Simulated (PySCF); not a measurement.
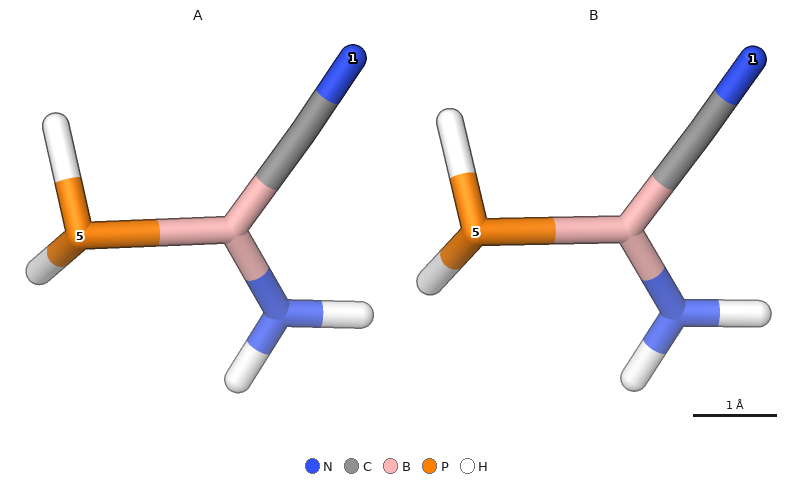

Two geometries of CH4BN2P, drawn at one scale. One is the start of a relaxation, the other its converged end. The picture is a stick view, seen at a tilt.

Method: PBE0-D3(BJ)/def2-SVP geometry optimisation, gas phase (PySCF 2.14.0, density-fitted response routines). 

### Which of the two is the end point?

Structure B is the relaxed one. The start comes from GFN2-xTB. Over 6 geometry steps the energy falls by 0.066 eV. The largest force component goes from 1.4 to 0.02 eV/Å. An H atom moves most after the best rigid fit: 0.16 Å. Largest moves by element: H 0.16 Å, N 0.07 Å, P 0.05 Å, C 0.03 Å, B 0.02 Å. Among the contacts that change: H–P 1.387 → 1.427 Å, B–C 1.527 → 1.553 Å, C–N 1.148 → 1.160 Å, B–N 1.380 → 1.389 Å. Among the angles between lasting bonds that change: N–B–P 121.5° → 123.7°. The run took roughly 16 core-seconds on a shared host.
